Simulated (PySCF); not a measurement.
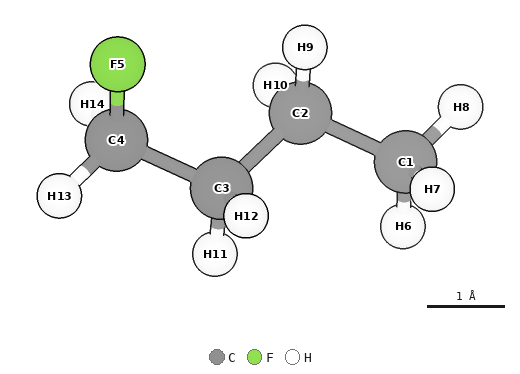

The structure as given in the input (ball-and-stick view, seen at a tilt; atoms are numbered from 1 in the order of the input). Bond lengths as drawn: C–C 1.52 to 1.53 Å, C–F 1.38 Å and C–H 1.09 to 1.10 Å.

**Excited-state calculation, with input and output: C$_{4}$H$_{9}$F**

- system: C$_{4}$H$_{9}$F (1-fluorobutane), SMILES CCCCF
- method: TDDFT PBE0/def2-SVPD, vertical, gas phase, core orbitals frozen in the response (PySCF 2.14.0)

The geometry comes from this level: GFN2-xTB.

## Input
```
{"job": {"kind": "uv", "xc": "PBE0", "basis": "def2-SVPD", "nstates": 6, "ntriplets": 2}, "charge": 0, "multiplicity": 1}
C     -1.947302    -0.041880    -0.092059
C     -0.548352    -0.218766     0.484413
C      0.530816     0.181362    -0.520670
C      1.931852     0.013692     0.047748
F      2.138386     0.886492     1.090716
H     -2.078601    -0.664706    -0.974716
H     -2.116409     0.994473    -0.376252
H     -2.699373    -0.322612     0.641241
H     -0.441324     0.394593     1.381148
H     -0.402347    -1.262444     0.773603
H      0.453853    -0.432588    -1.420092
H      0.392399     1.225789    -0.807106
H      2.699255     0.239171    -0.700241
H      2.086469    -0.993048     0.450101
```

The first line tells a small driver script what to run in PySCF; the rest is the geometry in Å.

Launch command:
```bash
OMP_NUM_THREADS=1 python <driver script> task.json out
```

## Output
```
coarse grid: 11016 points
cycle   1  E = -257.1367568477  dE =  2.550e-01  |g| = 4.739e-01  |ddm| = 4.384e+00
cycle   2  E = -257.1095850356  dE =  2.717e-02  |g| = 6.327e-01  |ddm| = 1.083e+00
cycle   3  E = -257.1846610968  dE = -7.508e-02  |g| = 5.862e-02  |ddm| = 5.544e-01
cycle   4  E = -257.1851793084  dE = -5.182e-04  |g| = 2.625e-02  |ddm| = 7.695e-02
cycle   5  E = -257.1853309524  dE = -1.516e-04  |g| = 3.960e-03  |ddm| = 3.178e-02
cycle   6  E = -257.1853342636  dE = -3.311e-06  |g| = 1.172e-03  |ddm| = 8.067e-03
final grid: 104784 points
cycle   7  E = -257.2218672450  dE = -3.794e-05  |g| = 8.150e-03  |ddm| = 9.944e-02
cycle   8  E = -257.2218598097  dE =  7.435e-06  |g| = 1.012e-02  |ddm| = 2.110e-02
cycle   9  E = -257.2218834841  dE = -2.367e-05  |g| = 9.275e-04  |ddm| = 1.050e-02
cycle  10  E = -257.2218836293  dE = -1.452e-07  |g| = 1.908e-04  |ddm| = 9.173e-04
cycle  11  E = -257.2218836356  dE = -6.317e-09  |g| = 4.606e-05  |ddm| = 2.752e-04
cycle  12  E = -257.2218836361  dE = -4.604e-10  |g| = 1.694e-05  |ddm| = 9.288e-05
```

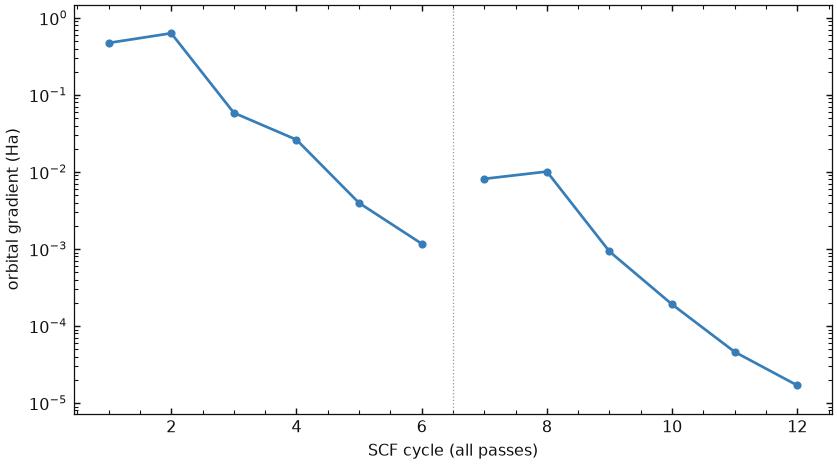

Convergence of the self-consistent field: orbital gradient against the SCF cycle. The dotted line marks the change from a coarse to the final integration grid. The first 6 cycles use a coarse grid, the final grid takes over at cycle 7, and the field converges after 12 cycles in all.

```
converged SCF energy = -257.2218836361

Static polarisability (au): isotropic 51.813, principal 47.268 49.074 59.097

Singlet excitations
state   eV       nm        f      main configurations
  1   8.6819    142.8   0.00190   H->L 0.95
  2   8.9736    138.2   0.00656   H-1->L 0.81, H-1->L+1 0.10
  3   9.0050    137.7   0.01116   H-2->L 0.90
  4   9.1152    136.0   0.05722   H->L+1 0.85
  5   9.3745    132.3   0.03831   H-1->L+1 0.61, H-3->L 0.13, H->L+2 0.11
  6   9.4135    131.7   0.01385   H->L+2 0.82

Triplet excitations (Tamm-Dancoff, eV): 8.4880 8.6878
```

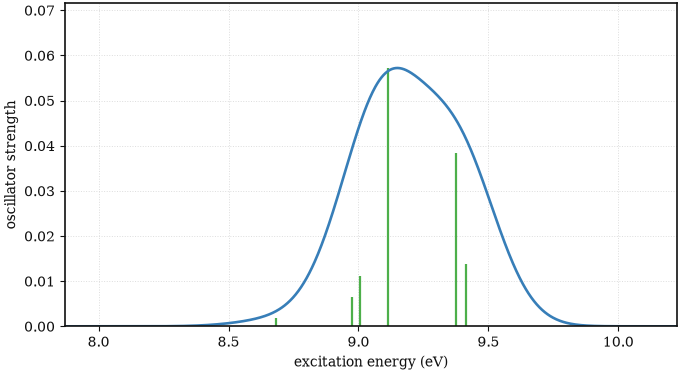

Computed excitations as sticks (degenerate states added up, dark ones marked on the axis), with a Gaussian envelope of 0.35 eV full width at half maximum, scaled to the tallest. Of the 6 states the lowest lies at 8.68 eV (f = 0.002); the strongest line is at 9.12 eV, or 136 nm (f = 0.057).

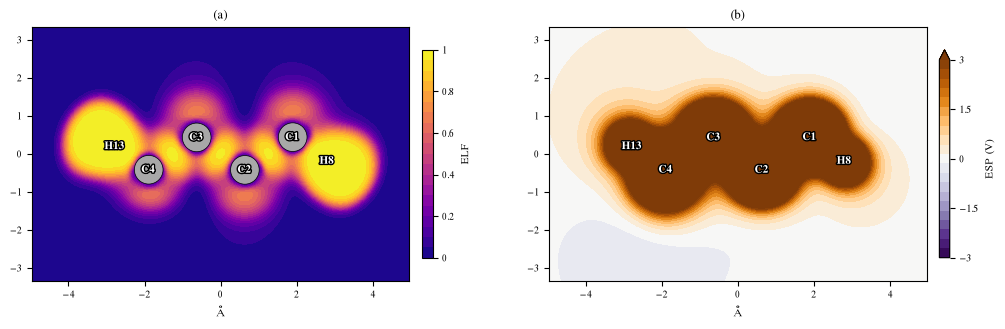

(a) ELF; (b) electrostatic potential on the plane of atoms C1, C2 and C3. Grey discs, where drawn, cover atomic cores. The section cuts through C and H sites. The potential has no marked negative region in this plane.

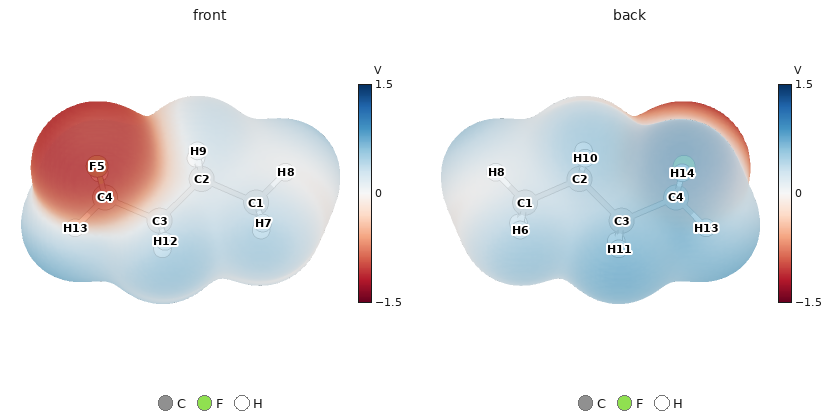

The electrostatic potential painted on the density surface at 0.001 e/bohr³, seen face on and from behind; red is negative and blue positive. Its dipole moment is 1.79 D.

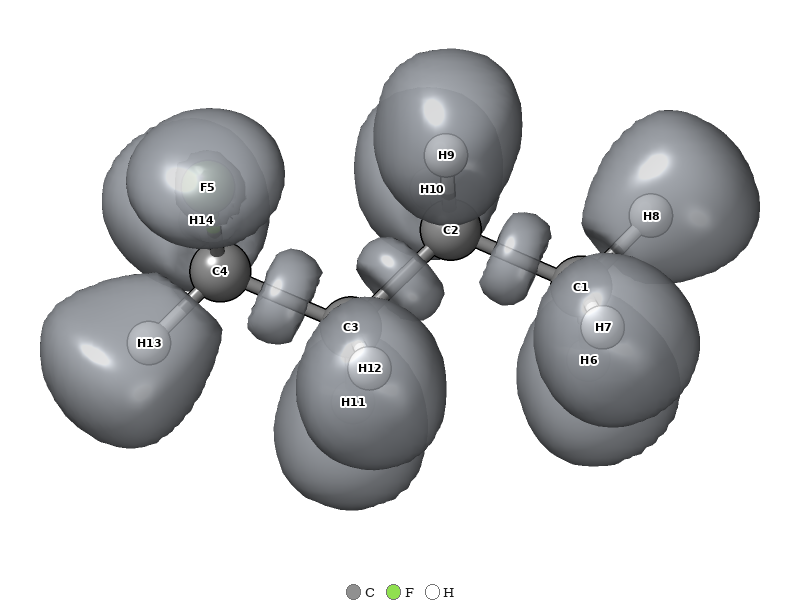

Isosurface of the ELF at 0.75 (grey), seen face on. Core shells and regions of very low density are left out. Along the contacts the grid gives the following. C–F (1.38 Å): the ELF peaks at about 0.85 between the atoms (a polar covalent bond). C–C (1.52 Å): the ELF peaks at about 0.95 between the atoms (a shared electron pair).

## Summary

- outcome: converged
- total energy: −257.221884 hartree
- HOMO: −9.06 eV
- LUMO: 0.82 eV
- dipole moment: 1.79 D
- mean polarisability: 51.81 a.u.
- lowest singlet excitation: 8.68 eV
- hardware: 1 CPU thread, shared host
- wall time: 18 s
- peak memory: 0.73 GiB

Hardware used: one thread of Intel Xeon Platinum 8488C. The machine was shared with other jobs.
